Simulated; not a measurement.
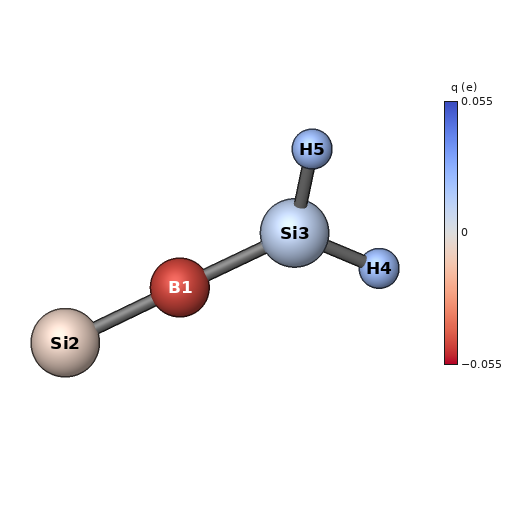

Atoms are coloured by their Mulliken charges. Charge 0, doublet. The computed structure is the end point of a PBE0-D4/def2-TZVP optimisation. No frequency run is at hand to confirm it as a minimum. Method: UKS PBE0-D4/def2-TZVP.

List the Mulliken charges.

```json
{"atom": "B1", "value (e)": "−0.05"}
{"atom": "Si2", "value (e)": "−0.01"}
{"atom": "Si3", "value (e)": "0.01"}
{"atom": "H4", "value (e)": "0.02"}
{"atom": "H5", "value (e)": "0.02"}
```

The determinant isn't a pure spin state (⟨S²⟩ up to 0.93).

Mulliken values depend strongly on the basis set and can even reverse the polarity of a bond.

Time and hardware: the PBE0-D4/def2-TZVP run behind this (5 atoms in its input) took 19 s on 2 threads of Arm Neoverse V2. The host was shared with other jobs. The program was a development build.
